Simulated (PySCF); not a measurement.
## A study: C4H8O, SMILES `CC(C)C=O`

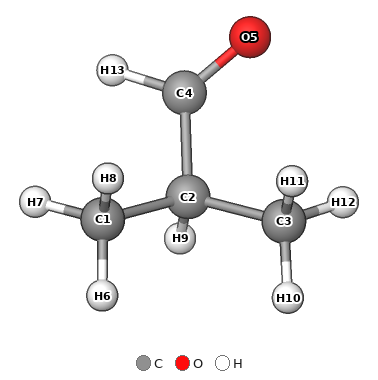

The molecule, with its atoms numbered as below. No frequency check shows the geometry to be a minimum.

Coordinates in Å:

```
C1       1.5281    0.8252   -0.2371
C2       0.4213   -0.0052    0.4156
C3       0.4432   -1.4562   -0.0524
C4      -0.9178    0.6357    0.1554
O5      -1.9035    0.0757   -0.2306
H6       2.5013    0.4055    0.0049
H7       1.4994    1.8549    0.1126
H8       1.4123    0.8227   -1.3186
H9       0.5601    0.0299    1.5047
H10      1.3842   -1.9305    0.2146
H11      0.3206   -1.5020   -1.1318
H12     -0.3736   -2.0093    0.4039
H13     -0.9258    1.7259    0.3655
```

## 1. Bonding charge

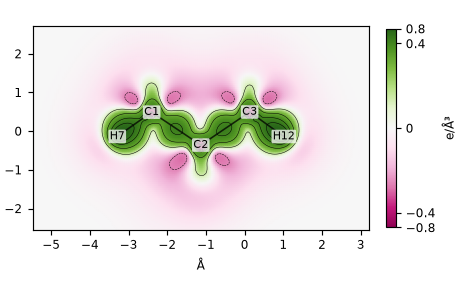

Deformation density (molecule less spherical, spin-averaged free atoms) in the plane of C1, C2, C3, H7 and H12; colour scale in e/Å³, logarithmic beyond ±0.1; green: gain, pink: loss.

Computed with PySCF, PBE0/def2-TZVP, geometry: GFN2-xTB.

Q: How much density has each bond in this plane gained at its critical point, relative to the free atoms?

A: C3–H12: +0.72 e/Å³ at the bond critical point (bond length 1.09 Å, Mayer order 1.0). C1–H7: +0.71 e/Å³ at the bond critical point (bond length 1.09 Å, Mayer order 1.0). C2–C3: +0.47 e/Å³ at the bond critical point (bond length 1.52 Å, Mayer order 1.0). C1–C2: +0.46 e/Å³ at the bond critical point (bond length 1.53 Å, Mayer order 1.0). In all, 2.9 electrons gather in the regions of gain relative to the promolecule.

## 2. Bond critical points

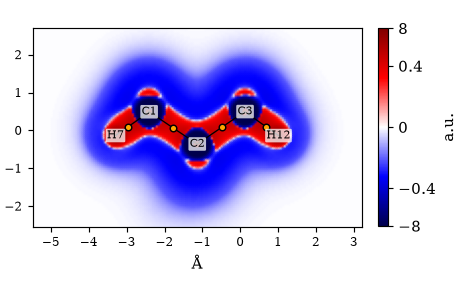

Negative Laplacian of the density (−∇²ρ) in the plane of C1, C2, C3, H7 and H12 (red positive, blue negative, colour scale in a.u., logarithmic beyond ±0.04), with bond paths and bond critical points (dots).

Q: At which bond critical points in this plane is charge locally concentrated, and at which depleted?

A: Concentrated (∇²ρ < 0): C3–H12 (−0.97 a.u.); C1–H7 (−0.96 a.u.); C2–C3 (−0.61 a.u.); C1–C2 (−0.59 a.u.). At none is it depleted.

Q: Where along C3–H12 does the critical point lie?

A: 0.70 Å from C3 and 0.39 Å from H12.

## 3. Local ionisation energy

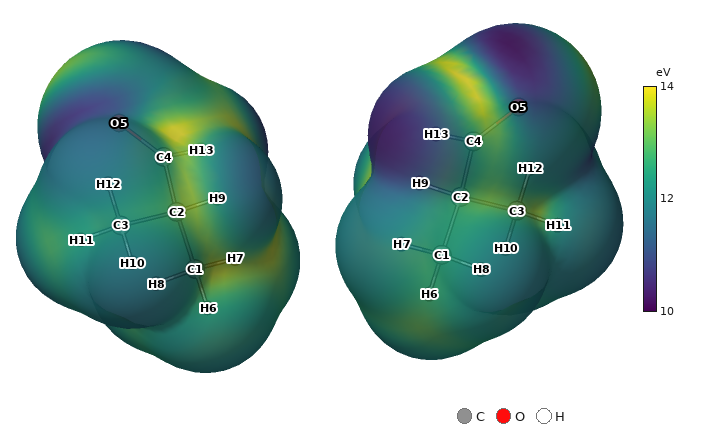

Average local ionisation energy on the surface of electron density 0.001 a.u. (back view left, front view right).

Q: Where are the most loosely bound electrons on this surface?

A: The lowest value is 10.1 eV, 1.8 Å from O5. Further minima include 10.3 eV, 1.4 Å from H13; 10.5 eV, near H12 (1.79 Å) and O5 (1.92 Å); 11.5 eV, 1.4 Å from H11. For comparison, the highest occupied orbital lies at −7.3 eV.

## 4. Excited states

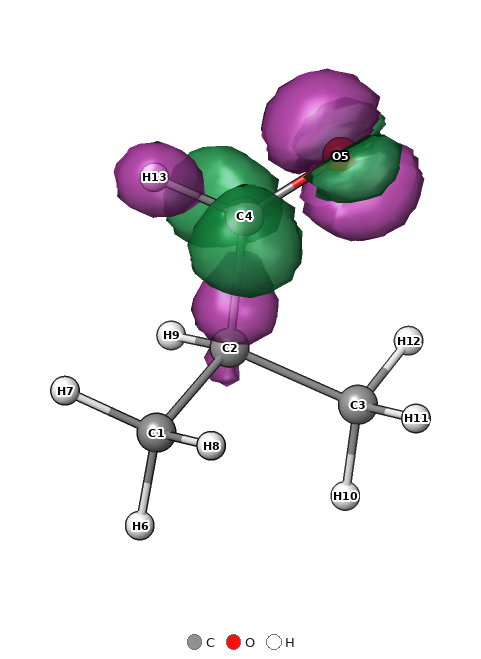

Unrelaxed difference density of S₁ less the ground state (TDA singlet states), ±0.08 e/Å³; green: gain, purple: loss.

Computed with PySCF, B3LYP/6-311+G**, geometry: GFN2-xTB.

Q: How does the charge move on excitation?

A: 0.73 e is displaced in all, of which about 0.4 e passes between atoms: O5 (0.27 e) loses electrons and C4 (0.30 e) gains them. The state: 4.30 eV (288 nm), f = 0.000 (very weak); the leading pair carries 100 %; hole on O5 (60 %), C4 (14 %) and C2 (10 %), electron on C4 (44 %), O5 (33 %) and C2 (6 %); their centroids lie 0.4 Å apart.

## 5. Localised orbitals

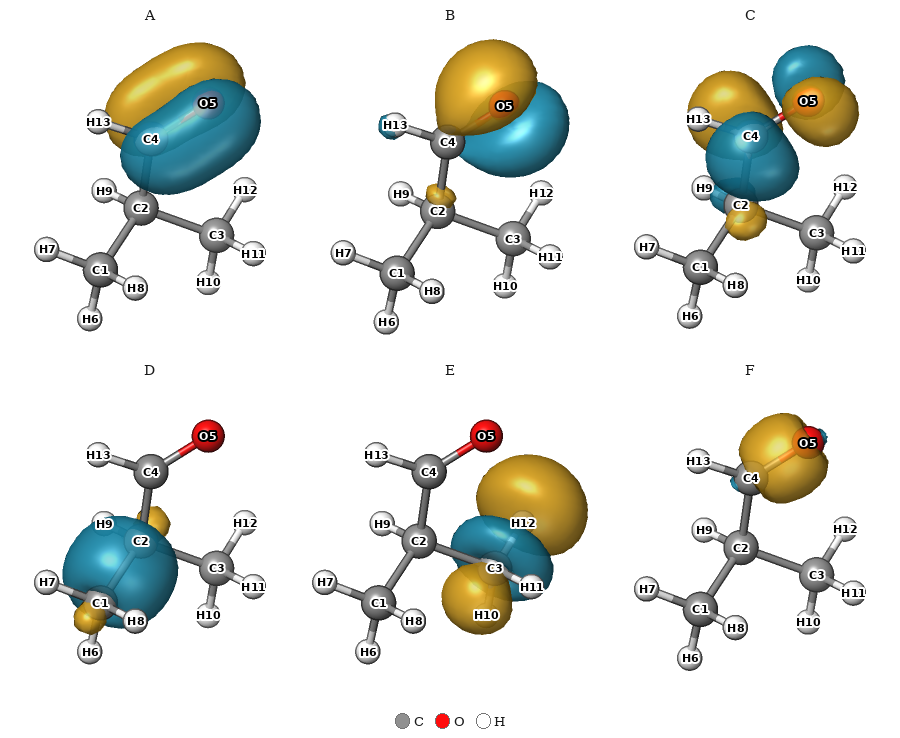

Intrinsic bond orbitals (IBO), occupied and valence-virtual; each surface holds about 85 % of the orbital's density. Energies are diagonal elements of the Fock matrix.

PySCF calculation, BLYP/cc-pVDZ, gas phase; geometry: GFN2-xTB.

Q: Identify each orbital.

A: By panel:
- A: π bond O5–C4 (O5 64 %, C4 36 %; −9.2 eV)
- B: lone pair on O5 (p-type) (O5 92 %, C4 3 %; −6.6 eV)
- C: π* orbital C4–O5 (C4 61 %, O5 36 %; −0.5 eV)
- D: σ bond C2–C1 (C2 49 %, C1 49 %; −12.7 eV)
- E: σ* orbital H12–C3 (H12 57 %, C3 42 %; 8.5 eV)
- F: σ bond O5–C4 (O5 62 %, C4 38 %; −22.9 eV)

Q: Which has the smallest and which the largest spatial spread?

A: Smallest: F (0.60 Å); largest: C (1.11 Å).

## 6. Stretching a bond

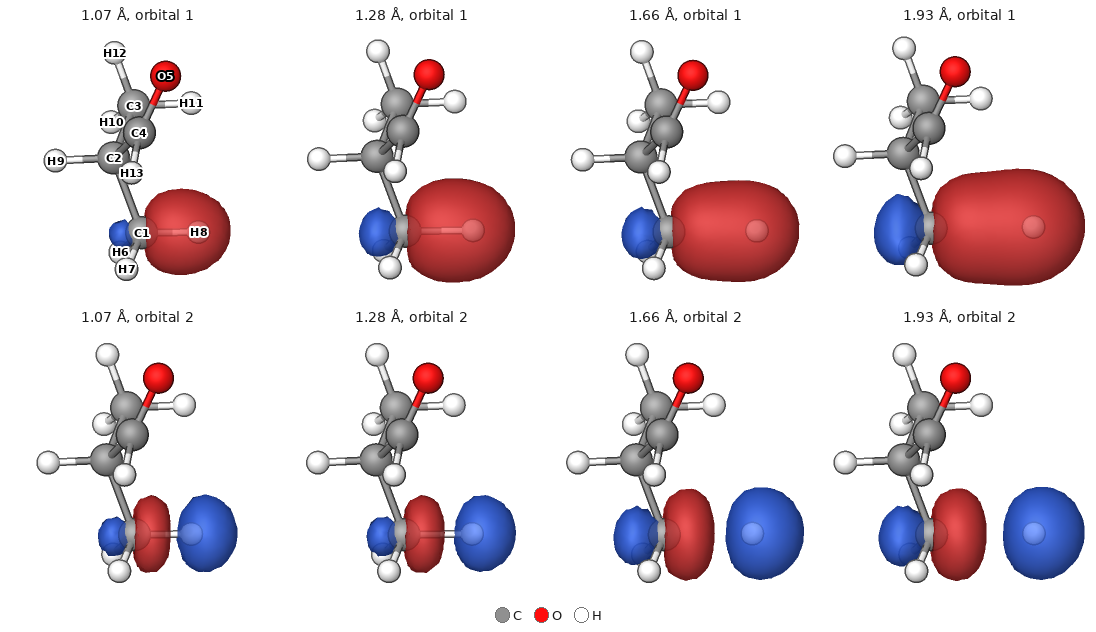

Rigid stretch of the C1–H8 bond. The two CASSCF(2,2) natural orbitals nearest half filling (orbital 1 the more occupied).

PySCF calculation, cc-pVDZ basis, gas phase; geometry: GFN2-xTB.

Q: How do the occupations change along the stretch?

A: 1.07 Å: 1.98 and 0.02; 1.28 Å: 1.97 and 0.03; 1.66 Å: 1.91 and 0.09; 1.93 Å: 1.83 and 0.17. At the longest distance computed (3.00 Å) they are 1.30 and 0.70, and the effective number of unpaired electrons is 1.6.

Q: Where does the UHF solution part from RHF?

A: Between 1.66 Å (⟨S²⟩ = 0, the two coincide) and 1.93 Å (⟨S²⟩ = 0.55); at 3.00 Å ⟨S²⟩ is 0.99 and UHF lies 3.3 eV below RHF.

Q: How much energy does the stretch cost?

A: By CASSCF, 4.2 eV from the lowest point of the scan (1.07 Å) to 3.00 Å; RHF gives 7.2 eV from its own lowest point. The fragments aren't relaxed and dynamic correlation is missing, so this isn't a bond dissociation energy.

Timing: 4 timed runs behind this (inputs of 13 atoms) took 16 s to 8.4 min of wall time each, on one thread of Arm Neoverse V2. The hosts were shared with other jobs, which can slow a run.
